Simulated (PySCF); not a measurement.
```json
{"atom": "O", "x (Å)": "1.8111", "y (Å)": "-1.3798", "z (Å)": "0.2042"}
{"atom": "C", "x (Å)": "0.9800", "y (Å)": "-0.3453", "z (Å)": "-0.2650"}
{"atom": "C", "x (Å)": "-0.3071", "y (Å)": "-0.2544", "z (Å)": "0.5424"}
{"atom": "C", "x (Å)": "-1.2481", "y (Å)": "0.8050", "z (Å)": "0.0409"}
{"atom": "F", "x (Å)": "-2.3725", "y (Å)": "0.8447", "z (Å)": "0.7675"}
{"atom": "F", "x (Å)": "-0.7000", "y (Å)": "2.0296", "z (Å)": "0.0965"}
{"atom": "F", "x (Å)": "-1.6074", "y (Å)": "0.5942", "z (Å)": "-1.2337"}
{"atom": "H", "x (Å)": "2.1574", "y (Å)": "-1.1327", "z (Å)": "1.0653"}
{"atom": "H", "x (Å)": "1.4971", "y (Å)": "0.6214", "z (Å)": "-0.2619"}
{"atom": "H", "x (Å)": "0.7486", "y (Å)": "-0.5893", "z (Å)": "-1.3031"}
{"atom": "H", "x (Å)": "-0.8333", "y (Å)": "-1.2103", "z (Å)": "0.5119"}
{"atom": "H", "x (Å)": "-0.0917", "y (Å)": "-0.0204", "z (Å)": "1.5886"}
```

Geometry: PBE0-D3(BJ)/def2-TZVP.

All numbers below come from PySCF, PBE0/pcSseg-2, SCF density, gas phase, non-relativistic.

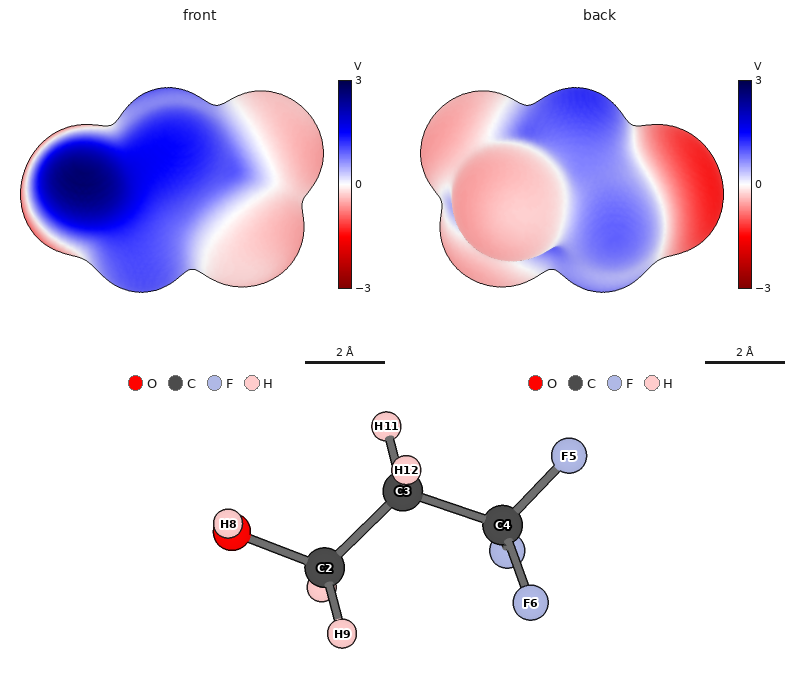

C3H5F3O (CF3(CH2)2OH). The molecular electrostatic potential painted on the density surface at 0.002 e/bohr³, seen from the front and from behind; the colour scale runs from red (negative) to blue (positive). The bare structure is drawn below in the same view.

Where is the surface potential most negative and most positive?

Answer. The most negative region (about −1.3 V) lies over O1, the most positive (about +2.7 V) over H8. O1 is a likely acceptor of a hydrogen bond.

What dipole moment does the calculation give?

Answer. Its dipole moment is 1.97 D.

The PBE0/pcSseg-2 NMR shielding run behind this (12 atoms in its input) took 64 s on one thread of AMD EPYC 7R43, with a peak memory of 1.3 GiB. The host was shared with other jobs, which can slow a run.
